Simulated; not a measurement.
# One crystal, many levels of theory: SnS2 (2H monolayer)

Aim: the gap of SnS2 (2H monolayer) at several levels of theory on one structure, with the time that each takes.

Calculated with an electronic-structure code; density functionals, hybrids and G0W0, plane waves, PAW.

## (1) The starting structure

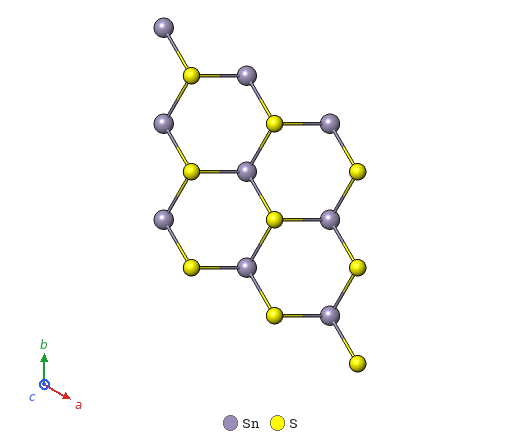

The cell as given, from above (tin purple, sulfur yellow). 3×3×1 cells are drawn.

The cell holds 3 atoms: 1 Sn and 2 S. Its edges and angles: a = 3.614 Å, b = 3.614 Å, c = 29.700 Å, α = 90.0°, β = 90.0°, γ = 120.0°. Vacuum lies along c.

The structure was relaxed with PBE. The runs that relaxed it are not among those shown. The Coulomb interaction is cut off across the vacuum.

The logs state that the PAW files were generated under PBE.

## (2) PBE on the 6×6×1 mesh

Levels along a band path and on the mesh show where this functional puts the band edges.

This step: DFT, PBE, plane waves, PAW; PAW set soft_1.

The input, input.yaml:

```yaml
crystal:
  lattice:
    - [3.614401902, 0.0, 0.0]
    - [-1.807200951, 3.1301638666, 0.0]
    - [0.0, 0.0, 29.7]
  atoms:
    - { symbol: Sn, position: [0.3333333333, 0.6666666667, 0.5] }
    - { symbol: S, position: [0.6666666667, 0.3333333333, 0.5544052191] }
    - { symbol: S, position: [0.6666666667, 0.3333333333, 0.4455947809] }
  periodic: [true, true, false]
kpoints:
  mp_grid: { grid: [6, 6, 1] }
  band_path:
    path:
      - [0, 0, 0]
      - [0.5, 0, 0]
      - [0.3333333333333, 0.3333333333333, 0]
      - [0, 0, 0]
    npoints: 10
hamiltonian:
  xc: pbe
  pseudopotentials: { kind: paw, paw: { folder: soft_1 } }
scf:
  occupations: { method: fermi_dirac, width: 0.02 }
  n_extra_bands: 5
output:
  eigenvalues: true
  forces: true
  stress: true
  write_density: true
  write_potential: true
  elf: true
  volumetric_format: npy
```

The run is started by

```
$ dft run input.yaml --threads 4 --pin off --max-ram 17510MiB --backend cpu --events-out ev --progress --plain --runs-dir out
```

Numbers of over 12 decimals in the logs are rounded to 6 here.

Log:

```text
scf.n_extra_bands = 5 over 13 filled bands (N_el = 26.0): the run solves 18 bands
Engine: dft, aarch64-unknown-linux-gnu
Pseudopotentials: kind: paw
Pseudopotential: Sn, paw, valence charge 14, recommended cutoff 420 eV (normal), soft_1/Sn.paw
Pseudopotential: S, paw, valence charge 6, recommended cutoff 420 eV (normal), soft_1/S.paw
Functional definition: PBE
  parameter kappa = 0.804
  parameter beta = 0.066725
  exchange = pbe_x(kappa = kappa, mu = beta*pi^2/3)
  correlation = pbe_c(beta = beta)
Crystal: 3 atoms, lattice volume = 336.016 Å³
Basis set: ecut = 420 eV, 6435 PW (Γ), exchange–correlation on 50×50×400 points (8 copies of the dense FFT grid, shifted against one another)
Bands: 18, of which v1, the nominal top of the filled ones, is band 13 counted from 1 (12 counted from 0)
Symmetry: 12 space group operations
Space group: P-6m2 (ITA 187), of the structure as read, at distance tolerance 7.0e-5 Å
k-points: 7 of 36 (time reversal used)
Non-local potential: Sn, projectors of the file, l = 0: 2, l = 1: 2, l = 2: 2, l = 3: 1
Non-local potential: S, projectors of the file, l = 0: 2, l = 1: 2, l = 2: 1
PAW form: soft (Blöchl's): semilocal exchange-correlation on the pseudo side does not see the compensation charge
PAW one-centre angular grid: Sn, 590 points (default); XC on 64 Gauss nodes
PAW one-centre angular grid: S, 110 points (default); XC on 64 Gauss nodes
Initial density: superposition of atomic densities (neutral atoms: chi_scale 0, normalization atom)
Initial wavefunctions: pseudopotential atomic-orbital guess
Functional: x = pbe(κ = 0.804, μ = 0.219515), c = pbe(β = 0.066725)
SCF iter   1: F=—  HF=-7829.341204 eV  |F-HF|=—  |Δ(HF+E_count)|=         —  Δρ=1.88e-2  dr2=2.28e0  ethr=3.10e-3  ⟨swp⟩=19.3  Hψ=1419  notcnv=0
preconditioner: auto → none  [insulator: Δε(μ)=1.311 eV  Ē_g=15.742 eV  σ=0.020 eV  W_gap=1.00  n_scr=16 (ndim 8)  ℏωp=10.3 eV  f_vac=0.756  D(μ)=0.00/eV (n_scr^D=0)  ε∞_Penn≈1.4]
SCF iter   2: F=—  HF=-7828.887835 eV  |F-HF|=—  |Δ(HF+E_count)|=   4.53e-1  Δρ=1.01e-2  dr2=8.55e-1  ethr=3.10e-3  ⟨swp⟩=5.3  Hψ=430  notcnv=0  defer=7
SCF iter   3: F=—  HF=-7828.699346 eV  |F-HF|=—  |Δ(HF+E_count)|=   1.88e-1  Δρ=4.77e-3  dr2=8.28e-2  ethr=3.10e-3  ⟨swp⟩=4.4  Hψ=282  notcnv=0  defer=6
SCF iter   4: F=—  HF=-7828.688779 eV  |F-HF|=—  |Δ(HF+E_count)|=   1.06e-2  Δρ=1.93e-3  dr2=7.88e-3  ethr=3.18e-4  ⟨swp⟩=4.1  Hψ=282  notcnv=0  defer=6
SCF iter   5: F=—  HF=-7828.689289 eV  |F-HF|=—  |Δ(HF+E_count)|=   5.10e-4  Δρ=2.54e-4  dr2=1.93e-4  ethr=3.03e-5  ⟨swp⟩=3.4  Hψ=248  notcnv=0  defer=6
SCF iter   6: F=—  HF=-7828.689327 eV  |F-HF|=—  |Δ(HF+E_count)|=   3.80e-5  Δρ=5.97e-5  dr2=1.40e-5  ethr=7.42e-7  ⟨swp⟩=3.3  Hψ=260  notcnv=0  defer=6
SCF iter   7: F=—  HF=-7828.689356 eV  |F-HF|=—  |Δ(HF+E_count)|=   2.93e-5  Δρ=1.54e-5  dr2=1.18e-6  ethr=5.37e-8  ⟨swp⟩=3.4  Hψ=289  notcnv=0  defer=6
SCF iter   8: F=—  HF=-7828.689356 eV  |F-HF|=—  |Δ(HF+E_count)|=   2.15e-7  Δρ=6.73e-6  dr2=2.26e-7  ethr=4.55e-9  ⟨swp⟩=3.1  Hψ=229  notcnv=0  defer=6
SCF iter   9: F=-7828.689356 eV  HF=-7828.689356 eV  |F-HF|=6.07e-9  |Δ(HF+E_count)|=   5.94e-8  Δρ=1.15e-6  dr2=7.77e-9  ethr=3.85e-10  ⟨swp⟩=26.4  Hψ=1450  notcnv=0
SCF 1 converged in 9 iterations: F = -7828.689356 eV  dr2 = 7.77e-9
[...]
NSCF: frozen V_eff on 31 k-points
SCF converged after 9 iterations
Free energy (F): -7828.689356 eV
Harris-Foulkes:  -7828.689356 eV  (|F-HF|=6.07e-9)
Internal energy: -7828.689356 eV  (E = F + TS)
E sigma→0 (E₀):  -7828.689356 eV
Fermi energy:    -6.034174 eV
--- Per-component energies (eV) ---
  E_band       = -461.501150
  E_kinetic    = 377.320549
  E_local      = -33893.566974  (includes V_loc(G=0)·N_el)
  E_nonlocal   = 214.194384
  E_hartree    = 16714.657498
  E_xc         = -301.353660
  E_vxc        = -242.723482  (∫ρ·V_xc dr)
  E_paw        = -5588.718758  (= ΣΔE_a)
  E_vpaw       = -346.033857  (= ΣTr[D̂ρ^β])
  E_aug_tail   = 0.000295  (compensation charges beyond the density's cutoff)
  E_ewald      = 14648.777310
  E_smearing   = -0.000000  (= −TS)
  E_closure    = -0.000000  (closes the sum)
  Σ components = -7828.689356   (vs F -7828.689356, Δ=0.00e0)
--- Forces (eV/Å), atoms counted from 1 ---
  atom   1  Sn     0.00000000    -0.00000000     0.00000000
  atom   2  S      0.00000000     0.00000000     0.00005881
  atom   3  S      0.00000000     0.00000000    -0.00005881
  max |Σ_I F_I| component: 5.09e-17 eV/Å
--- 2D stress c σ (N/m, compression-positive) ---
        0.048792      -0.000000       0.000000
        0.000000       0.048792       0.000000
        0.000000       0.000000       0.000000
  P = ½ c Tr σ = 0.0488 N/m
--- Band table (eV; the first three rows and the last of 7) ---
  k-point 0: bands = [... 9 lower, -7.1877, -7.1877, -6.4198, -6.4198, -5.3253, -1.8456 (-1.8456°), -1.3831, -1.3831, ... 1 higher]
  k-point 1: bands = [... 9 lower, -7.9866, -7.6377, -7.3004, -6.5919, -4.5088, -2.3376, -0.9194 (-0.9194°), -0.8854, ... 1 higher]
  k-point 2: bands = [... 9 lower, -9.5598, -8.3467, -6.9975, -6.8996, -5.0883, -3.1913, -1.1197, -0.6485, ... 1 higher]
  k-point 6: bands = [... 9 lower, -9.9405, -9.5537, -8.5721, -6.5713, -4.8018, -3.4637, 0.2684, 0.5325, ... 1 higher]
  ° read free of the cell's end (the report's vacuum.weakly_bound_levels)
```

Wall time 3.8 s (4 threads of Arm Neoverse V1, shared host); peak memory 0.54 GiB; 14 s of CPU time.

Reading the cycles: dr2 is the Hartree energy of the density residual (eV), the measure of convergence; HF is the Harris–Foulkes estimate of the energy, which meets the free energy F at convergence.

Numbers from this step:

* filled bands: 13
* gap: 0.7794 eV
* valence top at: Γ
* conduction bottom at: M
* least direct gap: 1.065 eV
* cell height: 29.70 Å
* thickness between outer atoms: 3.232 Å
* ionisation potential (top face): 6.420 eV
* electron affinity (top face): 5.640 eV

Over mesh and path the gap is 0.779 eV, from k = Γ to k = (0.500, 0.000, 0.000). The least direct gap found is 1.065 eV, at k = (0.500, 0.000, 0.000).

## (3) PBE+SOC on the 9×9×1 mesh

This run has two-component orbitals with spin-orbit coupling.

This step: DFT, PBE with spin-orbit coupling, plane waves, PAW; PAW set soft_1.

input.yaml, as its differences from that of step 2:

```diff
@@ -11,3 +11,3 @@
 kpoints:
-  mp_grid: { grid: [6, 6, 1] }
+  mp_grid: { grid: [9, 9, 1] }
   band_path:
@@ -21,6 +21,9 @@
   xc: pbe
-  pseudopotentials: { kind: paw, paw: { folder: soft_1 } }
+  pseudopotentials: { kind: paw_fr, paw: { folder: soft_1 } }
 scf:
   occupations: { method: fermi_dirac, width: 0.02 }
-  n_extra_bands: 5
+  n_extra_bands: 10
+magnetization:
+  noncollinear: true
+  spin_orbit: true
 output:
```

Log:

```text
[...]
non-collinear run that drives no moment, with spin-orbit: no starting moment large enough to seed its density (crystal.atoms[].spin), no starting occupations that ask for one, no magnetisation constraint and no magnetic field, so the semilocal B_xc is pinned to zero
Crystal: 3 atoms, lattice volume = 336.016 Å³
Basis set: ecut = 420 eV, 6435 PW (Γ), exchange–correlation on 50×50×400 points (8 copies of the dense FFT grid, shifted against one another)
Bands: 36, of which v1, the nominal top of the filled ones, is band 26 counted from 1 (25 counted from 0)
Symmetry: 12 space group operations + 12 with time reversal
[...]
k-points: 12 of 81 (time reversal used)
Projection manifold: j_resolved (fully-relativistic pseudo-atomic orbitals)
[...]
atom   1  Sn     0.00000000    -0.00000000     0.00000000
  atom   2  S      0.00000000     0.00000000    -0.00371120
  atom   3  S      0.00000000     0.00000000     0.00371120
  max |Σ_I F_I| component: 6.01e-17 eV/Å
--- 2D stress c σ (N/m, compression-positive) ---
       -0.010215       0.000000       0.000000
        0.000000      -0.010215       0.000000
        0.000000       0.000000       0.000000
  P = ½ c Tr σ = -0.0102 N/m
--- Band table (eV; the first three rows and the last of 12) ---
  k-point 0: bands = [... 22 lower, -6.4597, -6.4597, -6.3896, -6.3896, -5.3211, -5.3211, -1.9986 (-1.9986°), -1.9986 (-1.9986°), ... 6 higher]
  k-point 1: bands = [... 22 lower, -6.9868, -6.9868, -6.5046, -6.5046, -4.7311, -4.7311, -2.0352, -2.0352, ... 6 higher]
  k-point 2: bands = [... 22 lower, -7.2945, -7.2945, -6.7008, -6.7008, -4.5448, -4.5448, -2.6800, -2.6800, ... 6 higher]
  k-point 11: bands = [... 22 lower, -8.5912, -8.5577, -6.5774, -6.5720, -4.8218, -4.7792, -3.5354, -3.4047, ... 6 higher]
  ° read free of the cell's end (the report's vacuum.weakly_bound_levels)
[key lines of the parts left out:]
SCF converged after 8 iterations
Magnetization: |M| = 0.0000 μB,  M = (+0.0000, +0.0000, +0.0000) μB
Free energy (F): -7830.848093 eV
Fermi energy:    -5.995661 eV
```

Elapsed: 32 s, on 4 threads; peak memory 1.2 GiB.

Numbers from this step:

```yaml
filled_bands: 26
gap: 0.7519 eV
valence_top_at: Γ
conduction_bottom_at: M
least_direct_gap: 1.068 eV
cell_height: 29.70 Å
thickness_between_outer_atoms: 3.232 Å
ionisation_potential_top_face: 6.390 eV
electron_affinity_top_face: 5.638 eV
```

Over mesh and path the gap is 0.752 eV, from k = Γ to k = (0.500, 0.000, 0.000). The least direct gap found is 1.068 eV, at k = Γ. On the 9×9×1 mesh alone the same run gives 0.823 eV, so that mesh misses an edge of PBE+SOC: 0.823 − 0.752 = +0.071 eV. PBE+SOC against PBE: 0.752 − 0.779 = −0.027 eV. The runs also differ in mesh (6×6×1 and 9×9×1), so how much of this comes from spin-orbit coupling alone is not known. The program's warnings for this run: xc potential rough in thin density.

## (4) HSE06 on the 6×6×1 mesh

HSE06 mixes in a quarter of exact exchange at short range.

This step: DFT, HSE06, plane waves, PAW; PAW set soft_1.

The input, input.yaml:

```yaml
crystal:
  lattice:
    - [3.614401902, 0.0, 0.0]
    - [-1.807200951, 3.1301638666, 0.0]
    - [0.0, 0.0, 29.7]
  atoms:
    - { symbol: Sn, position: [0.3333333333, 0.6666666667, 0.5] }
    - { symbol: S, position: [0.6666666667, 0.3333333333, 0.5544052191] }
    - { symbol: S, position: [0.6666666667, 0.3333333333, 0.4455947809] }
  periodic: [true, true, false]
kpoints:
  mp_grid: { grid: [6, 6, 1] }
  band_path:
    path: [[0.0, 0.0, 0.0], [0.5, 0.0, 0.0], [0.3333333333, 0.3333333333, 0.0]]
    npoints: 1
hamiltonian:
  xc: hse06
  pseudopotentials: { kind: paw, paw: { folder: soft_1 } }
scf:
  occupations: { method: fixed }
  n_extra_bands: 5
  convergence: { dr2_threshold: 1.0e-10 }
output:
  eigenvalues: true
  write_density: true
  write_potential: true
  elf: true
  volumetric_format: npy
```

Log:

```text
[...]
davidson cushion auto → on  (no smearing: the cushion is to keep the highest requested band from converging to the state above it; pin scf.eigensolver.cushion to override)
Crystal: 3 atoms, lattice volume = 336.016 Å³
Basis set: ecut = 420 eV, 6435 PW (Γ)
Bands: 18, of which v1, the nominal top of the filled ones, is band 13 counted from 1 (12 counted from 0)
Symmetry: 12 space group operations
[...]
k-points: 7 of 36 (time reversal used)
[...]
k-point 0: bands = [... 9 lower, -7.8485, -7.8485, -6.9926, -6.9926, -5.1552, -1.4918, -0.9717, -0.9717, ... 1 higher]
  k-point 1: bands = [... 9 lower, -8.7654, -8.3378, -7.9880, -7.1832, -4.2844, -2.0183, -0.4634, -0.4424, ... 1 higher]
  k-point 2: bands = [... 9 lower, -10.4491, -9.1169, -7.7177, -7.5246, -4.8932, -2.9507, -0.7158, -0.1219, ... 1 higher]
  k-point 6: bands = [... 9 lower, -10.8625, -10.4923, -9.3570, -7.2604, -4.5558, -3.2014, 0.8577, 1.1076, ... 1 higher]
  the weakly bound empty levels are not read free of the cell's end (exact_exchange)
[key lines of the parts left out:]
Free energy (F): -7833.758216 eV
Fermi energy:    -6.992646 eV
```

The job ended after 50 s (4 threads; peak memory 4.1 GiB; 3.1 min of CPU time).

This step gave:

| Item | Value |
| --- | --- |
| gap | 1.508 eV |
| valence top at | Γ |
| conduction bottom at | M |
| least direct gap | 1.837 eV |
| ionisation potential (top face) | 6.993 eV |
| electron affinity (top face) | 5.485 eV |
| exact-exchange fraction | 0.25 |

Over mesh and listed points the gap is 1.508 eV, from k = Γ to k = (0.500, 0.000, 0.000). The least direct gap found is 1.837 eV, at k = Γ. HSE06 against PBE: 1.508 − 0.779 = +0.729 eV, with the same mesh, files and cutoff, and both edges at the same k points. The program's warnings for this run: xc potential rough in thin density.

## (5) PBE0 on the 6×6×1 mesh

PBE0 mixes in a quarter of exact exchange at all distances.

This step: DFT, PBE0, plane waves, PAW; PAW set soft_1.

input.yaml, as its differences from that of step 4:

```diff
@@ -16,3 +16,3 @@
 hamiltonian:
-  xc: hse06
+  xc: pbe0
   pseudopotentials: { kind: paw, paw: { folder: soft_1 } }
@@ -21,8 +21,3 @@
   n_extra_bands: 5
-  convergence: { dr2_threshold: 1.0e-10 }
 output:
   eigenvalues: true
-  write_density: true
-  write_potential: true
-  elf: true
-  volumetric_format: npy
```

Log:

```text
[...]
Crystal: 3 atoms, lattice volume = 336.016 Å³
Basis set: ecut = 420 eV, 6435 PW (Γ)
Bands: 18, of which v1, the nominal top of the filled ones, is band 13 counted from 1 (12 counted from 0)
Symmetry: 12 space group operations
[...]
k-points: 7 of 36 (time reversal used)
[...]
k-point 0: bands = [... 9 lower, -8.2037, -8.2037, -7.3610, -7.3610, -4.8409, -1.1555, -0.6070, -0.6070, ... 1 higher]
  k-point 1: bands = [... 9 lower, -9.1550, -8.7003, -8.3757, -7.5532, -3.9453, -1.6623, -0.1203, -0.0691, ... 1 higher]
  k-point 2: bands = [... 9 lower, -10.8532, -9.4907, -8.1041, -7.8960, -4.5513, -2.5962, -0.3560, 0.2581, ... 1 higher]
  k-point 6: bands = [... 9 lower, -11.2676, -10.8885, -9.7556, -7.6415, -4.1940, -2.8450, 1.2440, 1.4851, ... 1 higher]
  the weakly bound empty levels are not read free of the cell's end (exact_exchange)
[key lines of the parts left out:]
Free energy (F): -7833.392323 eV
Fermi energy:    -7.360956 eV
```

Elapsed: 48 s, on 4 threads; peak memory 4.1 GiB; 2.9 min of CPU time.

This step gave:

| Quantity | Value |
| --- | --- |
| gap | 2.214 eV |
| valence top at | Γ |
| conduction bottom at | M |
| least direct gap | 2.520 eV |
| ionisation potential (top face) | 7.361 eV |
| electron affinity (top face) | 5.147 eV |
| exact-exchange fraction | 0.25 |

Over mesh and listed points the gap is 2.214 eV, from k = Γ to k = (0.500, 0.000, 0.000). The least direct gap found is 2.520 eV, at k = Γ. PBE0 against HSE06: 2.214 − 1.508 = +0.706 eV, with the same mesh, files and cutoff, and both edges at the same k points.

## (6) G0W0@PBE, 6×6×1 mesh, 651 empty bands, screening to 90 eV, PAW set soft_1 files

G0W0 replaces the xc potential by a self-energy built once from the orbitals of the start. Levels are corrected in the window of bands that the input names, at points of the mesh.

This step: G0W0 on PBE, plane waves, PAW; PAW set soft_1.

input.yaml, as its differences from that of step 5:

```diff
@@ -12,7 +12,4 @@
   mp_grid: { grid: [6, 6, 1] }
-  band_path:
-    path: [[0.0, 0.0, 0.0], [0.5, 0.0, 0.0], [0.3333333333, 0.3333333333, 0.0]]
-    npoints: 1
 hamiltonian:
-  xc: pbe0
+  xc: pbe
   pseudopotentials: { kind: paw, paw: { folder: soft_1 } }
@@ -20,4 +17,8 @@
   occupations: { method: fixed }
-  n_extra_bands: 5
-output:
-  eigenvalues: true
+  convergence: { dr2_threshold: 1.0e-10 }
+gw:
+  n_empty_bands: 651
+  ecut_chi: 90.0
+  qp_bands: [v2, c2]
+  qp_kpoints: band_edges
+  screening: { model: contour_deformation }
```

Log:

```text
[...]
Crystal: 3 atoms, lattice volume = 336.016 Å³
Basis set: ecut = 420 eV, 6435 PW (Γ)
Bands: 17, of which v1, the nominal top of the filled ones, is band 13 counted from 1 (12 counted from 0)
Symmetry: 12 space group operations
[...]
k-points: 7 of 36 (time reversal used)
[...]
1    15     -2.3374    -7.8843    -4.0716   -12.5010  0.7476    -1.7865    -1.7923  root
[...]
6    12     -8.5719   -16.9960     2.4582   -13.9004  0.6588    -9.2125    -9.2093  root
     6    13     -6.5712   -18.0599     2.1008   -15.2609  0.7044    -7.2890    -7.2694  root
     6    14     -4.8016   -11.1858    -3.1993   -15.0678  0.7284    -4.1041    -4.1188  root
     6    15     -3.4635    -8.0401    -3.6891   -12.2740  0.7359    -2.9079    -2.9188  root
[key lines of the parts left out:]
SCF converged after 11 iterations
Free energy (F): -7828.689361 eV
Fermi energy:    -6.419656 eV
```

Run time: 10 min. Hardware: 4 threads; peak memory 7.5 GiB; 40 min of CPU time.

Numbers from this step:

- bands summed: 664
- plane waves in the screening matrix: 639
- G0W0 gap over the corrected points: 1.963 eV
- k of the valence top: 0, 0, 0
- k of the conduction bottom: 0, -0.5, 0
- starting gap on the mesh: 0.7794 eV
- Z at the valence top: 0.7086
- Z at the conduction bottom: 0.7382
- least direct G0W0 gap over the corrected points: 2.234 eV

Over all 7 irreducible mesh points the G0W0 gap is 1.963 eV, from k = Γ to k = (0.000, -0.500, 0.000). The PBE gap of this run on the mesh is 0.779 eV. The two states that bound the G0W0 gap lie that far apart at the start, so the correction of the gap is 1.963 − 0.779 = +1.184 eV.

[end of part 1 of 2]

[Paths, hosts, dates, memory and timing lines, banners, echoed tables and standing remarks are left out of the program output.]

[Logs are printed without paths, hosts, clocks, repeated set-up lines and the standing remarks that a program may print on its own settings, such as how far it seeks lower states.]

[Runs of the session that timed out or met a known fault of the program may be left out.]

[Cells called generated may have been cut or substituted from an entry of the Crystallography Open Database or the Materials Project.]

[Hosts, paths, dates, database ids (printed as entryN), source tags and the programs' standing remarks are cut or masked in the printed files.]
